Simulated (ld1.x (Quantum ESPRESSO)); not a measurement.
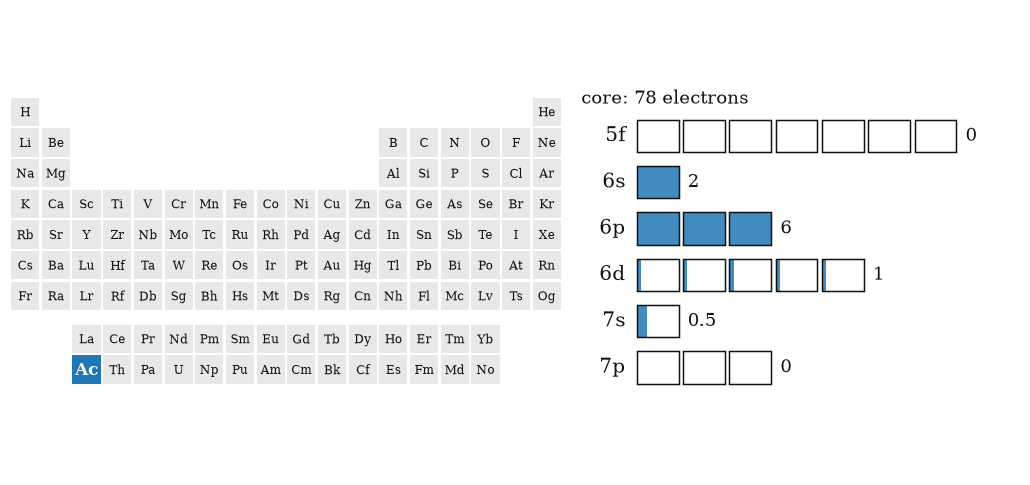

Left, the place of actinium in the periodic table; right, the valence shells of the reference configuration: a box for each of the 2l + 1 orbitals, shaded by the share of the shell that is filled, with the electron count at the right.

**Pseudopotential generation for Ac (part 1 of 2)**

Actinium (Ac, Z = 89), core [Xe] 4f14 5d10, reference valence 5f0 6s2 6p6 6d1 7s0.5 7p0 (an ion of charge +1.5), valence charge 11. Computed at this level: RRKJ potential, PBE, scalar-relativistic, made with ld1.x (Quantum ESPRESSO) 7.5.

### Input file
```
 &input
   title='Ac', zed=89., rel=1, dft='PBE', iswitch=3,
   config='[Rn] 5f0 6d1 7s0.5 7p0',
   nld=4, rlderiv=3.40, eminld=-6.0, emaxld=5.0, deld=0.02
 /
 &inputp
   pseudotype=2, tm=.false., rho0=0.005, lloc=2,
   nlcc=.true., new_core_ps=.true., rcore=1.05,
   file_pseudopw='Ac.UPF', file_wfcaegen='ae.wfc', file_wfcncgen='nc.wfc', file_beta='beta', file_chi='chi'
 /
4
6S  1  0   2.00   0.00  2.00  2.00  0.0
6P  2  1   6.00   0.00  2.40  2.40  0.0
5F  4  3   0.00   0.00  1.35  1.35  0.0
6D  3  2   1.00   0.00  3.15  3.15  0.0
 &test
   configts(1)='5f0 6s2 6p6 6d1 7s0.5 7p0'
 /
```

### Input of the test run
```
 &input
   title='Ac', zed=89., rel=1, dft='PBE', iswitch=2,
   config='[Rn] 5f0 6d1 7s0.5 7p0'
 /
 &test
   file_pseudo='Ac.UPF', nconf=8,
   configts(1)='5f0 6s2 6p6 6d1 7s0.5 7p0',
   configts(2)='5f0 6s2 6p6 6d1 7s2 7p0',
   configts(3)='5f0 6s2 6p6 6d1 7s1 7p0',
   configts(4)='5f0 6s2 6p6 6d1 7s0 7p0',
   configts(5)='5f1 6s2 6p6 6d0 7s2 7p0',
   configts(6)='5f1 6s2 6p6 6d1 7s0 7p0',
   configts(7)='5f0 6s2 6p6 6d1 7s0 7p2',
   configts(8)='5f0 6s2 6p5 6d1 7s2 7p0'
 /
```

Command:
```bash
ld1.x < Ac.in > Ac.out
```

### The program's output
```
     Program LD1 v.7.5
     --------------------------- All-electron run ----------------------------

     Ac
     scalar relativistic calculation

     atomic number is 89.00
     dft =PBE   lsd =0 sic =0 latt =0  beta=0.20 tr2=1.0E-14
     Exchange-correlation= PBE
                           (   1   4   3   4   0   0   0)
     mesh =1289 r(mesh) = 100.62127 a.u. xmin = -7.00 dx = 0.01250
     1 Ry =  13.60569312 eV, c = 137.03599908

     n l     nl                  e(Ry)          e(Ha)          e(eV)
     1 0     1S 1( 2.00)     -7874.1899     -3937.0949   -107133.8111
     2 0     2S 1( 2.00)     -1454.1639      -727.0819    -19784.9077
     2 1     2P 1( 6.00)     -1220.5969      -610.2984    -16607.0663
     3 0     3S 1( 2.00)      -363.1247      -181.5624     -4940.5637
     3 1     3P 1( 6.00)      -297.7477      -148.8739     -4051.0642
     4 0     4S 1( 2.00)       -90.7332       -45.3666     -1234.4874
     4 1     4P 1( 6.00)       -69.3609       -34.6805      -943.7036
     3 2     3D 1(10.00)      -238.2928      -119.1464     -3242.1391
     5 0     5S 1( 2.00)       -19.9838        -9.9919      -271.8929
     5 1     5P 1( 6.00)       -13.5410        -6.7705      -184.2350
     4 2     4D 1(10.00)       -46.9192       -23.4596      -638.3684
     6 0     6S 1( 2.00)        -3.6470        -1.8235       -49.6200
     5 2     5D 1(10.00)        -6.5571        -3.2785       -89.2137
     4 3     4F 1(14.00)       -22.7760       -11.3880      -309.8838
     6 1     6P 1( 6.00)        -2.1378        -1.0689       -29.0865
     5 3     5F 1( 0.00)        -0.6440        -0.3220        -8.7619
     6 2     6D 1( 1.00)        -0.7586        -0.3793       -10.3210
     7 0     7S 1( 0.50)        -0.8254        -0.4127       -11.2306
     7 1     7P 1( 0.00)        -0.5388        -0.2694        -7.3302

     final scf error:  8.9E-15 reached in  27 iterations

     Etot =  -51406.936973 Ry,  -25703.468486 Ha, -699427.008846 eV

     Ekin =   59734.488322 Ry,   29867.244161 Ha,  812729.116971 eV
     Encl = -129464.401317 Ry,  -64732.200658 Ha,-1761452.914666 eV
     Eh   =   19212.121700 Ry,    9606.060850 Ha,  261394.232097 eV
     Exc  =    -889.145679 Ry,    -444.572839 Ha,  -12097.443248 eV

     normalization and overlap integrals

     s(1S/1S) =  1.000000  <r> =   0.0143  <r2> =    0.0003  r(max) =   0.0086
     s(2S/2S) =  1.000000  <r> =   0.0602  <r2> =    0.0043  r(max) =   0.0510
     s(2P/2P) =  1.000000  <r> =   0.0556  <r2> =    0.0038  r(max) =   0.0428
     s(3S/3S) =  1.000000  <r> =   0.1552  <r2> =    0.0276  r(max) =   0.1439
     s(3P/3P) =  1.000000  <r> =   0.1588  <r2> =    0.0293  r(max) =   0.1457
     s(4S/4S) =  1.000000  <r> =   0.3376  <r2> =    0.1286  r(max) =   0.3203
     s(4P/4P) =  1.000000  <r> =   0.3625  <r2> =    0.1492  r(max) =   0.3409
     s(3D/3D) =  1.000000  <r> =   0.1442  <r2> =    0.0243  r(max) =   0.1193
     s(5S/5S) =  1.000000  <r> =   0.7139  <r2> =    0.5695  r(max) =   0.6780
     s(5P/5P) =  1.000000  <r> =   0.8046  <r2> =    0.7265  r(max) =   0.7493
     s(4D/4D) =  1.000000  <r> =   0.3773  <r2> =    0.1639  r(max) =   0.3452
     s(6S/6S) =  1.000000  <r> =   1.5980  <r2> =    2.8512  r(max) =   1.4533
     s(5D/5D) =  1.000000  <r> =   0.9605  <r2> =    1.0490  r(max) =   0.8597
     s(4F/4F) =  1.000000  <r> =   0.3787  <r2> =    0.1688  r(max) =   0.3009
     s(6P/6P) =  1.000000  <r> =   1.9617  <r2> =    4.3215  r(max) =   1.7531
     s(5F/5F) =  1.000000  <r> =   1.8614  <r2> =    4.4151  r(max) =   1.2509
     s(6D/6D) =  1.000000  <r> =   3.0621  <r2> =   10.7689  r(max) =   2.5190
     s(7S/7S) =  1.000000  <r> =   3.8773  <r2> =   16.7617  r(max) =   3.4864
     s(7P/7P) =  1.000000  <r> =   4.9974  <r2> =   27.8094  r(max) =   4.5329

     ------------------------ End of All-electron run ------------------------

     --------------------- Generating NC pseudopotential ---------------------

      Generating local pot.: lloc=2, matching radius rcloc =   3.1500

      Computing core charge for nlcc:

       r > 1.05 : true rho core
      Core charge pseudized with two Bessel functions
      Integrated core pseudo-charge :  30.27

      Wfc   6S  rcut= 1.986  Estimated cut-off energy=       13.05 Ry
      Using 4 Bessel functions for this wfc, rho(0) = 0.005
      This function has    0 nodes for 0 < r <    1.986

      Wfc   6P  rcut= 2.426  Estimated cut-off energy=       30.71 Ry
      This function has    0 nodes for 0 < r <    2.426

      Wfc   5F  rcut= 1.365  Estimated cut-off energy=      156.58 Ry
      This function has    0 nodes for 0 < r <    1.365

     ------------------- End of pseudopotential generation -------------------

     --------------------------- All-electron run ----------------------------

     Ac
     scalar relativistic calculation

     atomic number is 89.00
     dft =PBE   lsd =0 sic =0 latt =0  beta=0.20 tr2=1.0E-14
     Exchange-correlation= PBE
                           (   1   4   3   4   0   0   0)
     mesh =1289 r(mesh) = 100.62127 a.u. xmin = -7.00 dx = 0.01250
     1 Ry =  13.60569312 eV, c = 137.03599908

     n l     nl                  e(Ry)          e(Ha)          e(eV)
     1 0     1S 1( 2.00)     -7874.1899     -3937.0949   -107133.8111
     2 0     2S 1( 2.00)     -1454.1639      -727.0819    -19784.9077
     2 1     2P 1( 6.00)     -1220.5969      -610.2984    -16607.0663
     3 0     3S 1( 2.00)      -363.1247      -181.5624     -4940.5637
     3 1     3P 1( 6.00)      -297.7477      -148.8739     -4051.0642
     4 0     4S 1( 2.00)       -90.7332       -45.3666     -1234.4874
     4 1     4P 1( 6.00)       -69.3609       -34.6805      -943.7036
     3 2     3D 1(10.00)      -238.2928      -119.1464     -3242.1391
     5 0     5S 1( 2.00)       -19.9838        -9.9919      -271.8929
     5 1     5P 1( 6.00)       -13.5410        -6.7705      -184.2350
     4 2     4D 1(10.00)       -46.9192       -23.4596      -638.3684
     6 0     6S 1( 2.00)        -3.6470        -1.8235       -49.6200
     5 2     5D 1(10.00)        -6.5571        -3.2785       -89.2137
     4 3     4F 1(14.00)       -22.7760       -11.3880      -309.8838
     6 1     6P 1( 6.00)        -2.1378        -1.0689       -29.0865
     5 3     5F 1( 0.00)        -0.6440        -0.3220        -8.7619
     6 2     6D 1( 1.00)        -0.7586        -0.3793       -10.3210
     7 0     7S 1( 0.50)        -0.8254        -0.4127       -11.2306
     7 1     7P 1( 0.00)        -0.5388        -0.2694        -7.3302

     final scf error:  8.9E-15 reached in  27 iterations

     Etot =  -51406.936973 Ry,  -25703.468486 Ha, -699427.008846 eV

     Ekin =   59734.488322 Ry,   29867.244161 Ha,  812729.116971 eV
     Encl = -129464.401317 Ry,  -64732.200658 Ha,-1761452.914666 eV
     Eh   =   19212.121700 Ry,    9606.060850 Ha,  261394.232097 eV
     Exc  =    -889.145679 Ry,    -444.572839 Ha,  -12097.443248 eV

     normalization and overlap integrals

     s(1S/1S) =  1.000000  <r> =   0.0143  <r2> =    0.0003  r(max) =   0.0086
     s(2S/2S) =  1.000000  <r> =   0.0602  <r2> =    0.0043  r(max) =   0.0510
     s(2P/2P) =  1.000000  <r> =   0.0556  <r2> =    0.0038  r(max) =   0.0428
     s(3S/3S) =  1.000000  <r> =   0.1552  <r2> =    0.0276  r(max) =   0.1439
     s(3P/3P) =  1.000000  <r> =   0.1588  <r2> =    0.0293  r(max) =   0.1457
     s(4S/4S) =  1.000000  <r> =   0.3376  <r2> =    0.1286  r(max) =   0.3203
     s(4P/4P) =  1.000000  <r> =   0.3625  <r2> =    0.1492  r(max) =   0.3409
     s(3D/3D) =  1.000000  <r> =   0.1442  <r2> =    0.0243  r(max) =   0.1193
     s(5S/5S) =  1.000000  <r> =   0.7139  <r2> =    0.5695  r(max) =   0.6780
     s(5P/5P) =  1.000000  <r> =   0.8046  <r2> =    0.7265  r(max) =   0.7493
     s(4D/4D) =  1.000000  <r> =   0.3773  <r2> =    0.1639  r(max) =   0.3452
     s(6S/6S) =  1.000000  <r> =   1.5980  <r2> =    2.8512  r(max) =   1.4533
     s(5D/5D) =  1.000000  <r> =   0.9605  <r2> =    1.0490  r(max) =   0.8597
     s(4F/4F) =  1.000000  <r> =   0.3787  <r2> =    0.1688  r(max) =   0.3009
     s(6P/6P) =  1.000000  <r> =   1.9617  <r2> =    4.3215  r(max) =   1.7531
     s(5F/5F) =  1.000000  <r> =   1.8614  <r2> =    4.4151  r(max) =   1.2509
     s(6D/6D) =  1.000000  <r> =   3.0621  <r2> =   10.7689  r(max) =   2.5190
     s(7S/7S) =  1.000000  <r> =   3.8773  <r2> =   16.7617  r(max) =   3.4864
     s(7P/7P) =  1.000000  <r> =   4.9974  <r2> =   27.8094  r(max) =   4.5329

     ------------------------ End of All-electron run ------------------------

     Computing logarithmic derivative in   3.37918
     Message from routine compute phi:
     negative determinant

      ld=  -0.129899 f2ae -0.206995 faenor  0.505333
     Computing logarithmic derivative in   3.37918
     Computing the partial wave expansion
     R is outside the sphere for l=    0 j= 0.00
     R is outside the sphere for l=    1 j= 0.00
       no projector for channel:   2
     R is outside the sphere for l=    3 j= 0.00

     ---------------------- Testing the pseudopotential ----------------------

     Ac
     scalar relativistic calculation

     atomic number is 89.00   valence charge is 11.00
     dft =PBE   lsd =0 sic =0 latt =0  beta=0.20 tr2=1.0E-14
     mesh =1289 r(mesh) = 100.62127 xmin = -7.00 dx = 0.01250

     n l     nl             e AE (Ry)        e PS (Ry)    De AE-PS (Ry)
     4 3     5F   1( 0.00)       -0.64399       -0.64399        0.00000
     1 0     6S   1( 2.00)       -3.64700       -3.64700       -0.00000
     2 1     6P   1( 6.00)       -2.13782       -2.13782       -0.00000
     3 2     6D   1( 1.00)       -0.75858       -0.75858        0.00000
     2 0     7S   1( 0.50)       -0.82543       -0.88672        0.06129  !
     3 1     7P   1( 0.00)       -0.53876       -0.54239        0.00363

     eps = 5.9E-16  iter =  9

     Etot =  -51406.936973 Ry,  -25703.468486 Ha, -699427.008846 eV
     Etotps =  -142.990375 Ry,     -71.495187 Ha,   -1945.483155 eV

     Ekin =      13.329247 Ry,       6.664624 Ha,     181.353649 eV
     Encl =     -95.956476 Ry,     -47.978238 Ha,   -1305.554361 eV
     Ehrt =      39.307931 Ry,      19.653966 Ha,     534.811648 eV
     Ecxc =     -93.609982 Ry,     -46.804991 Ha,   -1273.628684 eV
     (Ecc =     -83.917871 Ry,     -41.958935 Ha,   -1141.760798 eV)
     Epseu=      -6.061096 Ry,      -3.030548 Ha,     -82.465408 eV

     ---------------------- End of pseudopotential test ----------------------
```

### Output of the test run (extracts)
```
     ---------------------- Testing the pseudopotential ----------------------

     Ac
     scalar relativistic calculation

     atomic number is 89.00   valence charge is 11.00
     dft =PBE   lsd =0 sic =0 latt =0  beta=0.20 tr2=1.0E-14
     mesh =1289 r(mesh) = 100.62127 xmin = -7.00 dx = 0.01250

     n l     nl             e AE (Ry)        e PS (Ry)    De AE-PS (Ry)
     4 3     5F   1( 0.00)       -0.64399       -0.64399        0.00000
     1 0     6S   1( 2.00)       -3.64700       -3.64700       -0.00000
     2 1     6P   1( 6.00)       -2.13782       -2.13782        0.00000
     3 2     6D   1( 1.00)       -0.75858       -0.75858        0.00000
     2 0     7S   1( 0.50)       -0.82543       -0.88672        0.06129  !
     3 1     7P   1( 0.00)       -0.53876       -0.54239        0.00363

     eps = 9.0E-15  iter = 23

     Etot =  -51406.936973 Ry,  -25703.468486 Ha, -699427.008845 eV
     Etotps =  -142.990375 Ry,     -71.495188 Ha,   -1945.483165 eV

     Ekin =      13.329247 Ry,       6.664623 Ha,     181.353639 eV
     Encl =     -95.956476 Ry,     -47.978238 Ha,   -1305.554362 eV
     Ehrt =      39.307931 Ry,      19.653966 Ha,     534.811650 eV
     Ecxc =     -93.609982 Ry,     -46.804991 Ha,   -1273.628684 eV
     (Ecc =     -83.917871 Ry,     -41.958935 Ha,   -1141.760798 eV)
     Epseu=      -6.061096 Ry,      -3.030548 Ha,     -82.465408 eV

     ---------------------- End of pseudopotential test ----------------------

     ---------------------- Testing the pseudopotential ----------------------

     Ac
     scalar relativistic calculation

     atomic number is 89.00   valence charge is 11.00
     dft =PBE   lsd =0 sic =0 latt =0  beta=0.20 tr2=1.0E-14
     mesh =1289 r(mesh) = 100.62127 xmin = -7.00 dx = 0.01250

     n l     nl             e AE (Ry)        e PS (Ry)    De AE-PS (Ry)
     4 3     5F   1( 0.00)        0.00119        0.00036        0.00083
     1 0     6S   1( 2.00)       -2.98315       -2.93417       -0.04898  !
     2 1     6P   1( 6.00)       -1.47887       -1.43936       -0.03952  !
     3 2     6D   1( 1.00)       -0.16552       -0.14104       -0.02449  !
     2 0     7S   1( 2.00)       -0.28994       -0.30195        0.01201  !
     3 1     7P   1( 0.00)       -0.08705       -0.07323       -0.01382  !

     eps = 3.8E-15  iter = 15

     Etot =  -51407.762214 Ry,  -25703.881107 Ha, -699438.236826 eV
     Etotps =  -143.865021 Ry,     -71.932510 Ha,   -1957.383322 eV
     dEtot_ae =      -0.825241 Ry
     dEtot_ps =      -0.874645 Ry,   Delta E=       0.049404 Ry

     Ekin =      13.619183 Ry,       6.809592 Ha,     185.298431 eV
     Encl =    -103.551225 Ry,     -51.775613 Ha,   -1408.886195 eV
     Ehrt =      46.365426 Ry,      23.182713 Ha,     630.833764 eV
     Ecxc =     -94.254832 Ry,     -47.127416 Ha,   -1282.402319 eV
     (Ecc =     -83.917871 Ry,     -41.958935 Ha,   -1141.760798 eV)
     Epseu=      -6.043573 Ry,      -3.021787 Ha,     -82.227003 eV

     ---------------------- End of pseudopotential test ----------------------

     ---------------------- Testing the pseudopotential ----------------------

     Ac
     scalar relativistic calculation

     atomic number is 89.00   valence charge is 11.00
     dft =PBE   lsd =0 sic =0 latt =0  beta=0.20 tr2=1.0E-14
     mesh =1289 r(mesh) = 100.62127 xmin = -7.00 dx = 0.01250

     n l     nl             e AE (Ry)        e PS (Ry)    De AE-PS (Ry)
     4 3     5F   1( 0.00)       -0.41127       -0.39002       -0.02125  !
     1 0     6S   1( 2.00)       -3.40813       -3.38620       -0.02192  !
     2 1     6P   1( 6.00)       -1.90167       -1.88415       -0.01752  !
     3 2     6D   1( 1.00)       -0.54736       -0.53610       -0.01126  !
     2 0     7S   1( 1.00)       -0.63738       -0.67695        0.03957  !
     3 1     7P   1( 0.00)       -0.37786       -0.37242       -0.00545  !

     eps = 3.9E-15  iter = 24

     Etot =  -51407.302175 Ry,  -25703.651087 Ha, -699431.977668 eV
     Etotps =  -143.380656 Ry,     -71.690328 Ha,   -1950.793208 eV
     dEtot_ae =      -0.365202 Ry
     dEtot_ps =      -0.390281 Ry,   Delta E=       0.025079 Ry

     Ekin =      13.477133 Ry,       6.738566 Ha,     183.365734 eV
     Encl =     -98.717443 Ry,     -49.358722 Ha,   -1343.119241 eV
     Ehrt =      41.767685 Ry,      20.883842 Ha,     568.278299 eV
     Ecxc =     -93.858530 Ry,     -46.929265 Ha,   -1277.010354 eV
     (Ecc =     -83.917871 Ry,     -41.958935 Ha,   -1141.760798 eV)
     Epseu=      -6.049500 Ry,      -3.024750 Ha,     -82.307645 eV

     ---------------------- End of pseudopotential test ----------------------

     ---------------------- Testing the pseudopotential ----------------------

     Ac
     scalar relativistic calculation

     atomic number is 89.00   valence charge is 11.00
     dft =PBE   lsd =0 sic =0 latt =0  beta=0.20 tr2=1.0E-14
     mesh =1289 r(mesh) = 100.62127 xmin = -7.00 dx = 0.01250

     n l     nl             e AE (Ry)        e PS (Ry)    De AE-PS (Ry)
     4 3     5F   1( 0.00)       -0.89156       -0.92260        0.03104  !
     1 0     6S   1( 2.00)       -3.90100       -3.93190        0.03090  !
     2 1     6P   1( 6.00)       -2.38775       -2.41213        0.02439  !
     3 2     6D   1( 1.00)       -0.98186       -0.99712        0.01527  !
     2 0     7S   1( 0.00)       -1.02311       -1.11341        0.09031  !
     3 1     7P   1( 0.00)       -0.70823       -0.72513        0.01690  !

     eps = 4.3E-16  iter = 10

     Etot =  -51406.475331 Ry,  -25703.237666 Ha, -699420.727891 eV
     Etotps =  -142.491141 Ry,     -71.245570 Ha,   -1938.690735 eV
     dEtot_ae =       0.461642 Ry
     dEtot_ps =       0.499234 Ry,   Delta E=      -0.037593 Ry

     Ekin =      13.114417 Ry,       6.557209 Ha,     178.430735 eV
     Encl =     -92.974507 Ry,     -46.487253 Ha,   -1264.982608 eV
     Ehrt =      36.762239 Ry,      18.381120 Ha,     500.175748 eV
     Ecxc =     -93.314309 Ry,     -46.657154 Ha,   -1269.605852 eV
     (Ecc =     -83.917871 Ry,     -41.958935 Ha,   -1141.760798 eV)
     Epseu=      -6.078982 Ry,      -3.039491 Ha,     -82.708758 eV

     ---------------------- End of pseudopotential test ----------------------

     ---------------------- Testing the pseudopotential ----------------------

     Ac
     scalar relativistic calculation

     atomic number is 89.00   valence charge is 11.00
     dft =PBE   lsd =0 sic =0 latt =0  beta=0.20 tr2=1.0E-14
     mesh =1289 r(mesh) = 100.62127 xmin = -7.00 dx = 0.01250

     n l     nl             e AE (Ry)        e PS (Ry)    De AE-PS (Ry)
     4 3     5F   1( 1.00)        0.00000        0.00000        0.00000
     1 0     6S   1( 2.00)       -3.03191       -3.03191        0.00000
     2 1     6P   1( 6.00)       -1.54991       -1.54991        0.00000
     3 2     6D   1( 0.00)       -0.26437       -0.26437        0.00000
     2 0     7S   1( 2.00)       -0.39025       -0.39025        0.00000
     3 1     7P   1( 0.00)       -0.17588       -0.17588        0.00000

     eps =     NaN  iter =201

     Etot =  -51337.228217 Ry,  -25668.614109 Ha, -698478.572911 eV
     Etotps =  -100.061653 Ry,     -50.030827 Ha,   -1361.408151 eV
     dEtot_ae =      69.708755 Ry
     dEtot_ps =      42.928722 Ry,   Delta E=      26.780034 Ry

     Ekin =     -16.143783 Ry,      -8.071891 Ha,    -219.647353 eV
     Encl =       0.000000 Ry,       0.000000 Ha,       0.000000 eV
     Ehrt =       0.000000 Ry,       0.000000 Ha,       0.000000 eV
     Ecxc =     -83.917871 Ry,     -41.958935 Ha,   -1141.760798 eV
     (Ecc =     -83.917871 Ry,     -41.958935 Ha,   -1141.760798 eV)

     ---------------------- End of pseudopotential test ----------------------

     ---------------------- Testing the pseudopotential ----------------------

     Ac
     scalar relativistic calculation

     atomic number is 89.00   valence charge is 11.00
     dft =PBE   lsd =0 sic =0 latt =0  beta=0.20 tr2=1.0E-14
     mesh =1289 r(mesh) = 100.62127 xmin = -7.00 dx = 0.01250

     n l     nl             e AE (Ry)        e PS (Ry)    De AE-PS (Ry)
     4 3     5F   1( 1.00)       -0.22405       -0.23428        0.01023  !
     1 0     6S   1( 2.00)       -3.18576       -3.20091        0.01515  !
     2 1     6P   1( 6.00)       -1.72144       -1.73510        0.01366  !
     3 2     6D   1( 1.00)       -0.45173       -0.45932        0.00759  !
     2 0     7S   1( 0.00)       -0.57079       -0.60948        0.03869  !
     3 1     7P   1( 0.00)       -0.33944       -0.34333        0.00389

     eps = 8.4E-16  iter = 12

     Etot =  -51407.010541 Ry,  -25703.505270 Ha, -699428.009790 eV
     Etotps =  -143.045343 Ry,     -71.522671 Ha,   -1946.231035 eV
     dEtot_ae =      -0.073568 Ry
     dEtot_ps =      -0.054967 Ry,   Delta E=      -0.018601 Ry

     Ekin =      18.325751 Ry,       9.162876 Ha,     249.334547 eV
     Encl =    -100.640727 Ry,     -50.320363 Ha,   -1369.286844 eV
     Ehrt =      43.280050 Ry,      21.640025 Ha,     588.855080 eV
     Ecxc =     -94.194152 Ry,     -47.097076 Ha,   -1281.576729 eV
     (Ecc =     -83.917871 Ry,     -41.958935 Ha,   -1141.760798 eV)
     Epseu=      -9.816265 Ry,      -4.908132 Ha,    -133.557089 eV
```

(Continued in part 2.) Outcome of the run: generated; the pseudo-atom misses its reference levels by up to 0.83 eV (7s, which has no pseudo-wave of its own).

Run time: the calculation behind this needed 5.7 s of wall time on one thread (processor not recorded).
